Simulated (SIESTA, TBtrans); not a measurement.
**Green-function transport: 7 atomic layers of Si(001) between NiSi2(001) leads (relaxed at zero bias, lead layers held)**

Which level of theory is enough for the transmission of 7 atomic layers of Si(001) between NiSi2(001) leads (relaxed at zero bias, lead layers held)? The current runs along the third cell vector; the first and last atoms are layers of the leads.

Method: PBE, numerical atomic orbitals (DZP), PseudoDojo norm-conserving files converted to PSML; other levels are named step by step, in the first sound run; inputs show where later runs differ, in SIESTA 5.4.2 and TBtrans 5.4.2.

## 1. Starting point

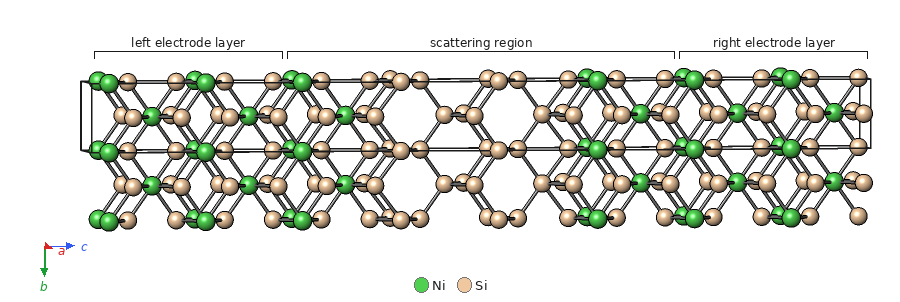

The cell as given, from the side, with the c axis across the page (nickel green, silicon light orange). 1×2×1 cells are drawn. Some periodic images of atoms are drawn too.

The cell holds 45 atoms: 12 Ni and 33 Si. Cell: a = 3.847 Å, b = 3.847 Å, c = 43.805 Å, α = 90.0°, β = 90.0°, γ = 90.0°. Regions: left electrode layer, 12 atoms (4 Ni and 8 Si); scattering region, 21 atoms (4 Ni and 17 Si); right electrode layer, 12 atoms (4 Ni and 8 Si). The structure's axis is c.

## 2. Relaxing the channel

Contact distances set the coupling to the leads, so they are relaxed before any transport step; the lead layers are held so that they stay copies of the electrode cell.

File RELAX.fdf:

```
SystemLabel RELAX
NumberOfAtoms 45
NumberOfSpecies 2
%block ChemicalSpeciesLabel
  1 28 Ni
  2 14 Si
%endblock ChemicalSpeciesLabel
LatticeConstant 1.0 Ang
%block LatticeVectors
  3.846661 0.000000 0.000000
  0.000000 3.846661 0.000000
  0.000000 0.000000 43.805500
%endblock LatticeVectors
AtomicCoordinatesFormat Ang
%block AtomicCoordinatesAndAtomicSpecies
  0.000000 0.000000 0.680000 1
  1.923330 0.000000 2.040000 2
  0.000000 1.923330 2.040000 2
  1.923330 1.923330 3.400000 1
  1.923330 0.000000 4.760000 2
  0.000000 1.923330 4.760000 2
  0.000000 0.000000 6.120000 1
  1.923330 0.000000 7.480000 2
  0.000000 1.923330 7.480000 2
  1.923330 1.923330 8.840000 1
  1.923330 0.000000 10.200000 2
  0.000000 1.923330 10.200000 2
  0.000000 0.000000 11.560000 1
  1.923330 0.000000 12.920000 2
  0.000000 1.923330 12.920000 2
  1.923330 1.923330 14.280000 1
  1.923330 0.000000 15.640000 2
  0.000000 1.923330 15.640000 2
  0.000000 0.000000 17.100000 2
  1.923330 0.000000 18.474250 2
  1.923330 1.923330 19.848500 2
  0.000000 1.923330 21.222750 2
  0.000000 0.000000 22.597000 2
  1.923330 0.000000 23.971250 2
  1.923330 1.923330 25.345500 2
  1.923330 0.000000 26.805500 2
  0.000000 1.923330 26.805500 2
  0.000000 0.000000 28.165500 1
  1.923330 0.000000 29.525500 2
  0.000000 1.923330 29.525500 2
  1.923330 1.923330 30.885500 1
  1.923330 0.000000 32.245500 2
  0.000000 1.923330 32.245500 2
  0.000000 0.000000 33.605500 1
  1.923330 0.000000 34.965500 2
  0.000000 1.923330 34.965500 2
  1.923330 1.923330 36.325500 1
  1.923330 0.000000 37.685500 2
  0.000000 1.923330 37.685500 2
  0.000000 0.000000 39.045500 1
  1.923330 0.000000 40.405500 2
  0.000000 1.923330 40.405500 2
  1.923330 1.923330 41.765500 1
  1.923330 0.000000 43.125500 2
  0.000000 1.923330 43.125500 2
%endblock AtomicCoordinatesAndAtomicSpecies
XC.Functional GGA
XC.Authors PBE
PAO.BasisSize DZP
PAO.EnergyShift 0.01 Ry
PAO.SplitNorm 0.15
Mesh.Cutoff 200 Ry
ElectronicTemperature 1200 K
Spin non-polarized
MaxSCFIterations 100
SCF.MustConverge false
SCF.DM.Tolerance 0.001
SCF.H.Tolerance 0.01 eV
SCF.Mixer.Method Pulay
SCF.Mixer.Weight 0.1
SCF.Mixer.History 8
WriteMullikenPop 1
%block kgrid.MonkhorstPack
  4 0 0 0.0
  0 4 0 0.0
  0 0 1 0.0
%endblock kgrid.MonkhorstPack
Diag.ParallelOverK true
MD.TypeOfRun Broyden
MD.Steps 14
MD.MaxForceTol 0.1 eV/Ang
MD.MaxDispl 0.15 Ang
Geometry.Must.Converge false
WriteForces true
WriteMDXmol true
%block Geometry.Constraints
  atom [1 -- 12]
  atom [34 -- 45]
%endblock Geometry.Constraints
```

Command:

```console
$ OMP_NUM_THREADS=1 mpirun -n 4 siesta RELAX.fdf > relax.out
```

Log:

```text
[set-up: chosen lines alone; mixer, timer, moment and ruler lines and repeats of a warning are left out throughout]
                           *  WELCOME TO SIESTA  *
reinit: Reading from file RELAX.fdf
reinit: System Label: RELAX
Semicore shell(s) with  8 electrons included in the valence for Ni
%block PAO.Basis                 # Define Basis set
# WARNING: This information might be incomplete!
Ni                    5                    # Species label, number of l-shells
 n=3   0   1                         # n, l, Nzeta
   2.208
   1.000
 n=4   0   2                         # n, l, Nzeta
   6.167      4.453
   1.000      1.000
 n=3   1   1                         # n, l, Nzeta
   2.442
   1.000
 n=4   1   1                         # n, l, Nzeta
   6.167
   1.000
 n=3   2   2                         # n, l, Nzeta
   3.774      2.322
   1.000      1.000
Si                    2                    # Species label, number of l-shells
 n=3   0   2                         # n, l, Nzeta
   5.392      3.847
   1.000      1.000
 n=3   1   2 P   1                   # n, l, Nzeta, Polarization, NzetaPol
   6.844      4.952
   1.000      1.000
%endblock PAO.Basis
siesta: System type = bulk
initatomlists: Number of atoms, orbitals, and projectors:     45   657   810
redata: Spin configuration                          = none
redata: Mesh Cutoff                                 =   200.0000 Ry
redata: Max. number of SCF Iter                     =      100
Total number of electrons:   348.000000
siesta: k-grid: Number of k-points = 11
  [ 1 -- 12 ]
  [ 34 -- 45 ]
                        Begin Broyden opt. move =      0
Attempting to read DM from file... Failed...
InitMesh: MESH = 36 x 36 x 384 = 497664
InitMesh: Mesh cutoff (required, used) =   200.000   212.377 Ry
[...]
iscf     Eharris(eV)        E_KS(eV)     FreeEng(eV)     dDmax    Ef(eV) dHmax(eV)
   scf:    1   -56014.551328   -57776.328991   -57776.856152  1.718479 -2.758488161.817857
   scf:    2   351929.936311    74509.751850    74509.192362  2.454556 -5.562486**********
   scf:    3   -59044.178254   -56422.752198   -56423.366477  2.829801 -3.993312274.503452
   scf:    4   -58459.594875   -58543.026880   -58543.454986  0.620605 -3.735355 26.448218
   scf:    5   -58561.454058   -58574.466484   -58574.873488  0.098096 -3.724053 14.306860
   scf:    6   -58579.206736   -58579.045731   -58579.428049  0.034579 -3.783423  1.829330
   scf:    7   -58578.865642   -58579.191386   -58579.570087  0.016532 -3.799930  4.207729
   scf:    8   -58579.369863   -58579.441751   -58579.819795  0.004899 -3.800934  1.428173
   scf:    9   -58579.731923   -58579.599421   -58579.978476  0.014438 -3.811604  0.632634
   scf:   10   -58579.845853   -58579.725357   -58580.106483  0.016676 -3.816839  0.424689
   scf:   11   -58579.984052   -58579.862089   -58580.247050  0.029399 -3.824294  0.321734
   scf:   12   -58579.897318   -58579.881532   -58580.267777  0.008422 -3.825816  0.258010
[... 52 or more further cycles, with the geometry moves between them ...]
   scf:   14   -58580.139478   -58580.139486   -58580.535651  0.000016 -3.833004  0.005463
SCF Convergence by DM+H criterion
max |DM_out - DM_in|         :     0.0000163632
max |H_out - H_in|      (eV) :     0.0054630717
SCF cycle converged after 14 iterations
[...]
siesta: E_KS(eV) =           -58580.1395
[...]
Max    0.125407    constrained
[...]
Begin Broyden opt. move =      4
[...]
InitMesh: MESH = 36 x 36 x 384 = 497664
InitMesh: Mesh cutoff (required, used) =   200.000   212.377 Ry
[...]
iscf     Eharris(eV)        E_KS(eV)     FreeEng(eV)     dDmax    Ef(eV) dHmax(eV)
   scf:    1   -58573.430376   -58577.914359   -58578.317086  0.011544 -3.834274 10.302039
   scf:    2   330134.398463    70830.790536    70830.158335  2.735944 -4.535680**********
   scf:    3   -58729.578010   -58579.206306   -58579.620147  2.741416 -3.842172  6.362918
   scf:    4   -58579.379301   -58579.712035   -58580.113573  0.010788 -3.835621  5.146818
   scf:    5   -58579.928203   -58579.925072   -58580.325211  0.003672 -3.834963  3.500295
   scf:    6   -58580.174284   -58580.071563   -58580.469884  0.001886 -3.834348  1.940466
   scf:    7   -58580.118298   -58580.097120   -58580.495145  0.000893 -3.834202  1.588647
   scf:    8   -58580.125388   -58580.111986   -58580.509677  0.000373 -3.833981  1.297442
   scf:    9   -58580.149736   -58580.141772   -58580.538186  0.001358 -3.833211  0.162868
   scf:   10   -58580.140371   -58580.142096   -58580.538118  0.000438 -3.833007  0.179845
   scf:   11   -58580.142267   -58580.142469   -58580.538676  0.000203 -3.833158  0.005032
SCF Convergence by DM+H criterion
max |DM_out - DM_in|         :     0.0002026770
max |H_out - H_in|      (eV) :     0.0050323296
SCF cycle converged after 11 iterations
[...]
siesta: E_KS(eV) =           -58580.1425
[...]
Max    0.099819    constrained
[...]
outcoor: Relaxed atomic coordinates (Ang):
[...]
siesta: Final energy (eV):
siesta:  Band Struct. =   -9772.888022
siesta:       Kinetic =   27218.716820
siesta:       Hartree =   88446.141737
siesta:         Edftu =       0.000000
siesta:       Eso     =       0.000000
siesta:    Ext. field =       0.000000
siesta:         Exch. =   -7875.204380
siesta:         Corr. =    -544.642393
siesta:     Bulk bias =       0.000000
siesta:   Exch.-corr. =   -8419.846773
siesta:  Ion-electron = -205133.975773
siesta:       Ion-ion =   39308.821519
siesta:       Ekinion =       0.000000
siesta: D3 dispersion =       0.000000
siesta:         Total =  -58580.142469
siesta:         Fermi =      -3.833158
[...]
WARNING: BASIS_ENTHALPY and BASIS_HARRIS_ENTHALPY files are deprecated. They will be removed in future releases.
[...]
Job completed
Job completed
```

Run time: 6 min. Hardware: 4 MPI ranks of Arm Neoverse V2, shared host; peak memory 1.6 GiB.

The steps of the relaxation:

```
step  energy less that of the first step (eV)
   1                                   0.0000
   2                                  -0.0899
   3                                  -0.2222
   4                                  -0.2448
```

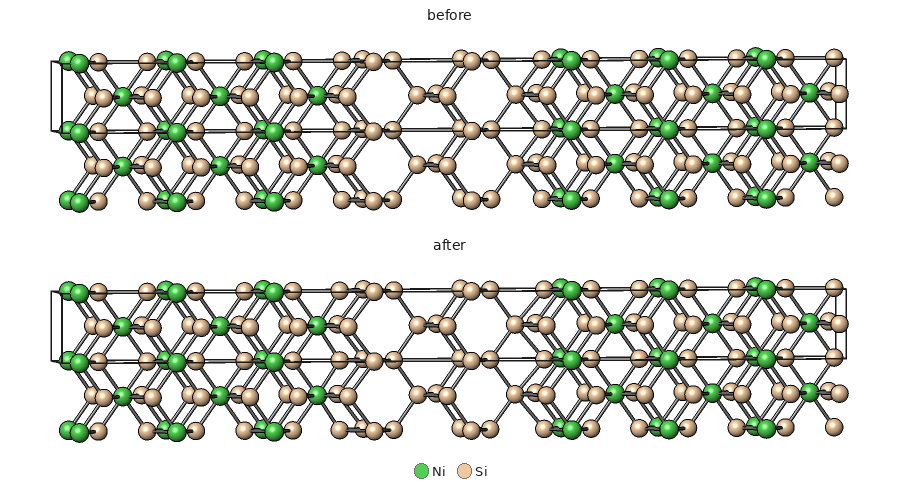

Before and after, at one scale.

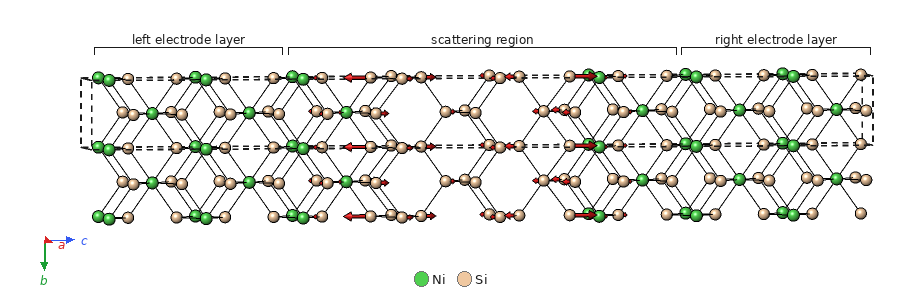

Displacements in the relaxation, exaggerated; the longest in the cell stands for 0.13 Å. 1×2×1 cells are drawn. Some periodic images of atoms are drawn too.

The atoms that moved most (Å):

```
atom     dx     dy      dz  length
Si26  0.000  0.000   0.132   0.132
Si17  0.000  0.000  -0.132   0.132
Si20  0.000  0.000   0.060   0.060
Si24  0.000  0.000  -0.060   0.060
Si18  0.000  0.000   0.049   0.049
Si27  0.000  0.000  -0.049   0.049
Si19  0.000  0.000   0.038   0.038
Si25  0.000  0.000  -0.038   0.038
```

Numbers from this step:

| Property | Result |
| --- | --- |
| free energy | -58580.5387 eV |
| Fermi energy | -3.833 eV |
| orbitals | 657 |
| largest force component on a free atom | 0.09982 eV/Å |
| geometry steps | 5 |

The path lists 4 of the run's 5 geometries; the energy of the last one is missing from the table. From the first geometry to the last the energy changes by -0.248 eV.

## 3. The electrode

This step: PBE, numerical atomic orbitals (DZP), PseudoDojo norm-conserving files converted to PSML; periodic bulk run (SIESTA 5.4.2).

System of this step: principal layer of the lead. The cell holds 12 atoms: 4 Ni and 8 Si. Its edges and angles: a = 3.847 Å, b = 3.847 Å, c = 10.880 Å, α = 90.0°, β = 90.0°, γ = 90.0°. The structure's axis is c.

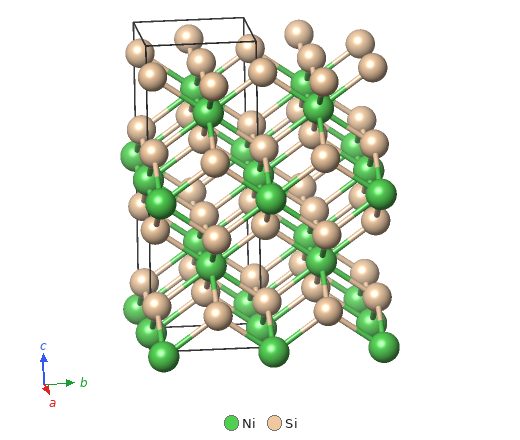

The cell of this step (nickel green, silicon light orange). 2×2×1 cells are drawn. Some periodic images of atoms are drawn too.

The half-infinite leads enter through self-energies, which come from the Hamiltonian of one bulk principal layer. This run also gives the lead's Fermi level, to which the junction is matched.

File ELEC.fdf:

```
SystemLabel ELEC
NumberOfAtoms 12
NumberOfSpecies 2
%block ChemicalSpeciesLabel
  1 28 Ni
  2 14 Si
%endblock ChemicalSpeciesLabel
LatticeConstant 1.0 Ang
%block LatticeVectors
  3.846661 0.000000 0.000000
  0.000000 3.846661 0.000000
  0.000000 0.000000 10.880000
%endblock LatticeVectors
AtomicCoordinatesFormat Ang
%block AtomicCoordinatesAndAtomicSpecies
  0.000000 0.000000 0.680000 1
  1.923330 0.000000 2.040000 2
  0.000000 1.923330 2.040000 2
  1.923330 1.923330 3.400000 1
  1.923330 0.000000 4.760000 2
  0.000000 1.923330 4.760000 2
  0.000000 0.000000 6.120000 1
  1.923330 0.000000 7.480000 2
  0.000000 1.923330 7.480000 2
  1.923330 1.923330 8.840000 1
  1.923330 0.000000 10.200000 2
  0.000000 1.923330 10.200000 2
%endblock AtomicCoordinatesAndAtomicSpecies
XC.Functional GGA
XC.Authors PBE
PAO.BasisSize DZP
PAO.EnergyShift 0.01 Ry
PAO.SplitNorm 0.15
Mesh.Cutoff 300 Ry
ElectronicTemperature 300 K
Spin non-polarized
MaxSCFIterations 200
SCF.MustConverge true
SCF.DM.Tolerance 0.0001
SCF.H.Tolerance 0.001 eV
SCF.Mixer.Method Pulay
SCF.Mixer.Weight 0.05
SCF.Mixer.History 10
WriteMullikenPop 1
%block kgrid.MonkhorstPack
  8 0 0 0.0
  0 8 0 0.0
  0 0 10 0.0
%endblock kgrid.MonkhorstPack
Diag.ParallelOverK true
TS.HS.Save true
TS.DE.Save true
```

Command:

```console
$ OMP_NUM_THREADS=1 mpirun -n 4 siesta ELEC.fdf > periodic.lead.out
```

Log:

```text
[set-up: chosen lines alone; mixer, timer, moment and ruler lines and repeats of a warning are left out throughout]
                           *  WELCOME TO SIESTA  *
reinit: Reading from file ELEC.fdf
reinit: System Label: ELEC
Semicore shell(s) with  8 electrons included in the valence for Ni
%block PAO.Basis                 # Define Basis set
# WARNING: This information might be incomplete!
Ni                    5                    # Species label, number of l-shells
 n=3   0   1                         # n, l, Nzeta
   2.208
   1.000
 n=4   0   2                         # n, l, Nzeta
   6.167      4.453
   1.000      1.000
 n=3   1   1                         # n, l, Nzeta
   2.442
   1.000
 n=4   1   1                         # n, l, Nzeta
   6.167
   1.000
 n=3   2   2                         # n, l, Nzeta
   3.774      2.322
   1.000      1.000
Si                    2                    # Species label, number of l-shells
 n=3   0   2                         # n, l, Nzeta
   5.392      3.847
   1.000      1.000
 n=3   1   2 P   1                   # n, l, Nzeta, Polarization, NzetaPol
   6.844      4.952
   1.000      1.000
%endblock PAO.Basis
siesta: System type = bulk
initatomlists: Number of atoms, orbitals, and projectors:     12   180   216
redata: Spin configuration                          = none
redata: Mesh Cutoff                                 =   300.0000 Ry
redata: Max. number of SCF Iter                     =      200
Total number of electrons:   104.000000
siesta: k-grid: Number of k-points = 360
Attempting to read DM from file... Failed...
InitMesh: MESH = 48 x 48 x 120 = 276480
InitMesh: Mesh cutoff (required, used) =   300.000   336.207 Ry
[...]
iscf     Eharris(eV)        E_KS(eV)     FreeEng(eV)     dDmax    Ef(eV) dHmax(eV)
   scf:    1   -18776.787961   -19062.404570   -19062.408566  1.594863 -2.193035 38.087228
   scf:    2   -19206.601953   -19144.824818   -19144.829994  0.200160 -2.546820 21.699972
   scf:    3   -19192.461924   -19181.988329   -19181.996580  0.188252 -3.580093  2.676220
   scf:    4   -19171.288802   -19179.155459   -19179.161689  0.094668 -3.903076  6.006114
   scf:    5   -19183.949341   -19182.151207   -19182.159273  0.053132 -3.775072  2.206729
   scf:    6   -19182.111905   -19182.498151   -19182.507040  0.020708 -3.658124  0.939340
   scf:    7   -19181.458548   -19182.270516   -19182.278719  0.018100 -3.761577  1.890359
   scf:    8   -19182.614906   -19182.573934   -19182.582478  0.012576 -3.691034  0.006246
   scf:    9   -19182.572880   -19182.573544   -19182.582098  0.000415 -3.688796  0.067383
   scf:   10   -19182.573803   -19182.573921   -19182.582462  0.000557 -3.691903  0.015066
mix: Pulay -- inversion failed, > SVD [rank/size] 5 / 9
   scf:   11   -19182.573930   -19182.573937   -19182.582481  0.000116 -3.691266  0.002415
   scf:   12   -19182.573934   -19182.573937   -19182.582480  0.000044 -3.691519  0.004397
   scf:   13   -19182.573937   -19182.573938   -19182.582481  0.000032 -3.691347  0.000282
SCF Convergence by DM+H criterion
max |DM_out - DM_in|         :     0.0000316337
max |H_out - H_in|      (eV) :     0.0002824693
SCF cycle converged after 13 iterations
[...]
siesta: E_KS(eV) =           -19182.5739
[...]
Max    0.000005    constrained
[...]
siesta: Final energy (eV):
siesta:  Band Struct. =   -3128.736290
siesta:       Kinetic =    8946.082730
siesta:       Hartree =    7854.709897
siesta:         Edftu =       0.000000
siesta:       Eso     =       0.000000
siesta:    Ext. field =       0.000000
siesta:         Exch. =   -2513.756428
siesta:         Corr. =    -165.697235
siesta:     Bulk bias =       0.000000
siesta:   Exch.-corr. =   -2679.453663
siesta:  Ion-electron =  -25000.911896
siesta:       Ion-ion =   -8303.001007
siesta:       Ekinion =       0.000000
siesta: D3 dispersion =       0.000000
siesta:         Total =  -19182.573938
siesta:         Fermi =      -3.691347
[...]
WARNING: BASIS_ENTHALPY and BASIS_HARRIS_ENTHALPY files are deprecated. They will be removed in future releases.
[...]
Mulliken Atomic Populations:
Atom #   charge [q] valence [e]  Species
     1     0.340404   17.659596  Ni
     2    -0.170202    4.170202  Si
     3    -0.170202    4.170202  Si
     4     0.340404   17.659596  Ni
     5    -0.170202    4.170202  Si
     6    -0.170202    4.170202  Si
     7     0.340404   17.659596  Ni
     8    -0.170202    4.170202  Si
     9    -0.170202    4.170202  Si
    10     0.340404   17.659596  Ni
    11    -0.170202    4.170202  Si
    12    -0.170202    4.170202  Si
--------------------
 Total     0.000000
[...]
Job completed
Job completed
```

Wall time 47 s (4 MPI ranks); peak memory 0.95 GiB.

This step gave:

| Quantity | Value |
| --- | --- |
| free energy | -19182.5825 eV |
| Fermi energy | -3.691 eV |
| orbitals | 180 |
| largest coupling past the next principal layer | 0 eV |

SIESTA lists orbital radii in bohr. The longest on the lead's atoms, 6.84 bohr, is 3.62 Å, so two such orbitals overlap up to 7.24 Å; the nearest atoms of layers two apart are 12.39 Å apart. The projectors of the pseudopotentials let the Hamiltonian reach a little farther than the overlap.

A principal layer may touch only the next one. The stored Hamiltonian has no element past the next layer.

(Continued in part 2 of 3.)

[Logs are printed without paths, hosts, clocks, repeated set-up lines and the standing remarks that a program may print on its own settings, such as how far it seeks lower states.]

[Hosts, paths, dates, database ids (printed as entryN), source tags and the programs' standing remarks are cut or masked in the printed files.]

[The hand estimate by Mott's formula is printed only where it lies within 25 % of the full integral.]
